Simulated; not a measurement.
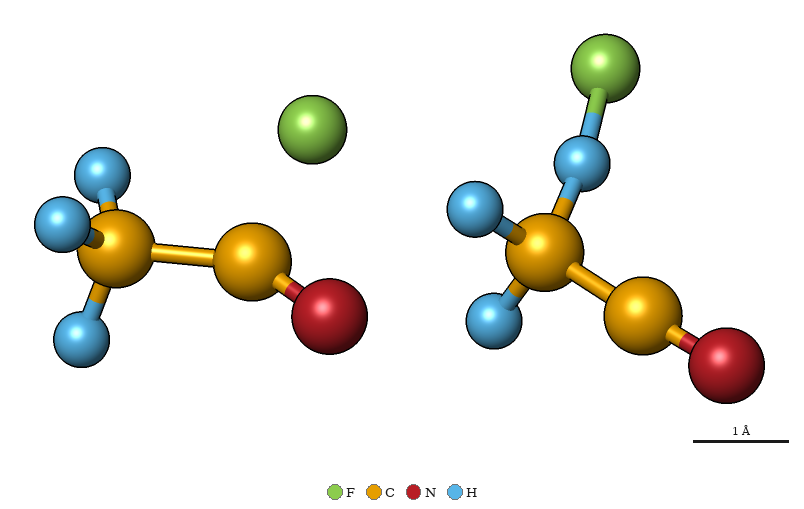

Two geometries of C2H3FN (charge −1) (coarse preliminary run), drawn at one scale. One is the start of a relaxation, the other its converged end. The picture is a ball-and-stick view, seen from a free direction.

Level of theory: RKS PBE-D4/def2-SVPD. Set-up: force threshold 0.03 eV/Å; at most 250 steps.

**Which of the two is the end point?**

The right one is the relaxed one. The energy falls by 82.7 kJ/mol in 16 geometry steps. The largest force component goes from 2.1 to 0.0067 eV/Å. The F atom moves most after the best rigid fit: 1.53 Å. By element the largest moves are F 1.53 Å, H 0.83 Å, C 0.75 Å, N 0.69 Å. Among the contacts that change: C–F 1.865 → 3.519 Å, F–H 2.263 → 1.328 Å, C–H 1.085 → 1.266 Å, C–C 1.480 → 1.437 Å. Bond angles that change, for instance: C–C–N 147.5° → 177.9°, C–C–H 111.1° → 115.2°, H–C–H 109.6° → 106.3°. Cost: 13 s on 4 threads of Arm Neoverse V1, on a shared host.
